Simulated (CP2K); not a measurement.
# AM1 run of GeHCl3 (SMILES [Cl][GeH]([Cl])[Cl])

Aim: the energy change on altering one bond length of GeHCl3 at AM1, from 2 runs. 

The results are computed with CP2K 2026.2.

7 further runs of the same task are left out: 7 that didn't finish. Runs told in other sessions of the task aren't counted.

### 1 The molecule

The species is GeHCl3 (5 atoms), meant as a singlet with charge 0. SMILES: `[Cl][GeH]([Cl])[Cl]`. The shape is that of a PBE0-D4/def2-TZVP optimisation.

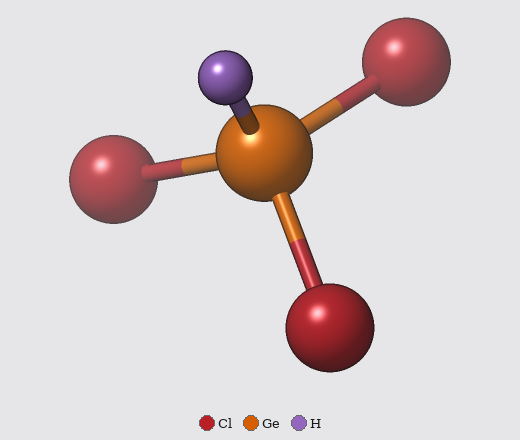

Viewed from a chosen angle; chlorine red, germanium orange, hydrogen purple.

### 2 The energy at AM1

The input, molecule.inp:

```
&global
 project molecule
 run_type ENERGY
 print_level MEDIUM
&end
&force_eval
 method Quickstep
 &dft
  &qs
   method AM1
   eps_default 1.0E-10
   &se
    &coulomb
     cutoff [angstrom] 50
     rc_range [angstrom] 0
    &end
    &exchange
     cutoff [angstrom] 50
     rc_range [angstrom] 0
    &end
   &end
  &end
  ! no periodic images
  &poisson
   periodic NONE
   poisson_solver ANALYTIC
  &end
  ! self-consistent field
  &scf
   scf_guess ATOMIC
   eps_scf 1.0E-07
   max_scf 150
   added_mos 4
   &diagonalization
    algorithm STANDARD
   &end
   &mixing
    method DIRECT_P_MIXING
    alpha 0.4
   &end
  &end
  &print
   &moments
    periodic F
    reference COM
    max_moment 1
   &end
   &mo ON
    energies T
    occupation_numbers T
    ndigits 6
    &each
     qs_scf 0
    &end
    add_last NUMERIC
   &end
   &hirshfeld OFF
   &end
  &end
 &end
 &subsys
  &cell
   abc 18.3 19 19.4
   periodic NONE
  &end
  &coord
   Cl    -1.177700    -0.012800     1.700700
   Ge     0.102400     0.090600     0.006200
   Cl     1.117900    -1.767600    -0.185300
   Cl    -1.095100     0.385600    -1.725800
   H      1.102600     1.230700     0.163000
  &end
  &topology
   &center_coordinates
   &end
  &end
 &end
&end
```

Run with:

```sh
OMP_NUM_THREADS=1 cp2k.psmp -i molecule.inp > molecule.out 2>&1
```

Output:

```text
CP2K| version string:                                       CP2K version 2026.2
[...]
 GLOBAL| Method name                                                        CP2K
[...]
 GLOBAL| Run type                                                         ENERGY
[...]
                             - Atoms:                                          5
[...]
                             - Spherical basis functions:                     17
[...]
 Number of electrons:                                                         26
[...]
     1 P_Mix/Diag. 0.40E+00    0.0     0.69663745       -42.5103177667 -4.25E+01
[...]
    19 DIIS/Diag.  0.69E-07    0.0     0.00000006       -44.8719248332 -1.78E-13
  *** SCF run converged in    19 steps ***
  Core-core repulsion energy [eV]:                           1220.88160095367448
  Core Hamiltonian energy [eV]:                             -2016.66105548164614
  Two-electron integral energy [eV]:                         -850.49543298345463
  Electronic energy [eV]:                                   -2441.90877197337340
  Total energy [eV]:                                        -1221.02717101969893
  Atomic reference energy [eV]:                              1216.61202024889531
  Heat of formation [kcal/mol]:                              -101.81580360201120
[...]
 SE_DIPOLE| Moment [Debye]         -1.45026651      -1.65312796      -0.22707129
 SE_DIPOLE| Derivative [a.u.]       0.00000000       0.00000000       0.00000000
 ENERGY| Total FORCE_EVAL ( QS ) energy [hartree]            -44.871924833235020
[...]
```

It took 0.97 s on 1 thread of Intel Xeon 6975P-C (Granite Rapids), shared host; peak memory 0.19 GiB.

### 3 The distorted shape at the same level

The input, job.inp:

```
&FORCE_EVAL
    METHOD QS
    &DFT
        &QS
            METHOD AM1
            EPS_DEFAULT 1.0E-10
            &SE
                &COULOMB
                    CUTOFF [angstrom] 50
                    RC_RANGE [angstrom] 0
                &END COULOMB
                &EXCHANGE
                    CUTOFF [angstrom] 50
                    RC_RANGE [angstrom] 0
                &END EXCHANGE
            &END SE
        &END QS
        &POISSON
            PERIODIC NONE
            POISSON_SOLVER ANALYTIC
        &END POISSON
        &SCF
            SCF_GUESS ATOMIC
            EPS_SCF 1.0E-07
            MAX_SCF 40
            &OT
                MINIMIZER CG
                PRECONDITIONER FULL_SINGLE_INVERSE
            &END OT
            &OUTER_SCF
                EPS_SCF 1.0E-07
                MAX_SCF 10
            &END OUTER_SCF
        &END SCF
        &PRINT
            &MOMENTS
                PERIODIC F
                REFERENCE COM
                MAX_MOMENT 1
            &END MOMENTS
            &MO_CUBES
                NLUMO 3
                NHOMO -1
                WRITE_CUBE F
            &END MO_CUBES
            &HIRSHFELD OFF
            &END HIRSHFELD
        &END PRINT
    &END DFT
    &SUBSYS
        &CELL
            ABC 19.5 21.2 19.4
            PERIODIC NONE
        &END CELL
        &COORD
            Cl    -2.396306     2.217050     1.930501
            Ge    -1.116206     2.320450     0.236001
            Cl     1.117900    -1.767600    -0.185300
            Cl    -2.313706     2.615450    -1.495999
            H     -0.116006     3.460550     0.392801
        &END COORD
        &TOPOLOGY
            &CENTER_COORDINATES
            &END CENTER_COORDINATES
        &END TOPOLOGY
    &END SUBSYS
&END FORCE_EVAL

&GLOBAL
    PROJECT job
    RUN_TYPE ENERGY
    PRINT_LEVEL MEDIUM
&END GLOBAL
```

Run with:

```sh
OMP_NUM_THREADS=1 cp2k.psmp -i job.inp -o job.out
```

Output:

```text
CP2K| version string:                                       CP2K version 2026.2
[...]
 GLOBAL| Method name                                                        CP2K
[...]
 GLOBAL| Run type                                                         ENERGY
[...]
                             - Atoms:                                          5
[...]
                             - Spherical basis functions:                     17
[...]
 Number of electrons:                                                         26
[...]
     1 OT CG       0.80E-01    0.0     0.40263322       -42.2369410563 -4.22E+01
[...]
    11 OT CG       0.13E+00    0.0     0.00000006       -44.6643348317 -1.63E-13
  *** SCF run converged in    11 steps ***
  Core-core repulsion energy [eV]:                            972.34494827391836
  Core Hamiltonian energy [eV]:                             -2012.89962919871232
  Two-electron integral energy [eV]:                         -349.64735775766303
  Electronic energy [eV]:                                   -2187.72330807754361
  Total energy [eV]:                                        -1215.37835980362547
  Atomic reference energy [eV]:                              1216.61202024889531
  Heat of formation [kcal/mol]:                                28.44888796046743
[...]
 SE_DIPOLE| Moment [Debye]          2.04769776      -7.35556922      -0.80560697
 SE_DIPOLE| Derivative [a.u.]       0.00000000       0.00000000       0.00000000
 *** WARNING in qs_scf_post_se.F:140 :: Printing of MO cube files not ***
 *** implemented for Semi-Empirical method.                           ***
 ENERGY| Total FORCE_EVAL ( QS ) energy [hartree]            -44.664334831717603
[...]
```

It took 2.2 s on 1 thread of Intel Xeon 6975P-C (Granite Rapids), shared host; peak memory 0.19 GiB.

### 4 Outcome

At AM1:

| quantity | value |
| --- | --- |
| first shape: total energy | -44.87192 Eh |
| first shape: dipole moment | 2.21 D |
| first shape: HOMO energy | -12.25 eV |
| first shape: LUMO energy | -1.69 eV |
| first shape: HOMO–LUMO gap | 10.56 eV |
| first shape: heat of formation | -101.8 kcal/mol |
| distorted shape: total energy | -44.66433 Eh |
| distorted shape: dipole moment | 7.68 D |
| distorted shape: heat of formation | 28.4 kcal/mol |
| energy change with the Ge2–Cl3 bond stretched from 2.126 to 4.678 Å | 5.649 eV |

What this shows: One bond (distorted shape) is far stretched, which a spin-restricted single reference describes badly. With the Ge2–Cl3 bond stretched from 2.126 to 4.678 Å the energy rises by 5.65 eV (545 kJ/mol). The first shape isn't relaxed at this level, so the change isn't measured from a minimum. A restricted reference can't describe the breaking bond well at this length.
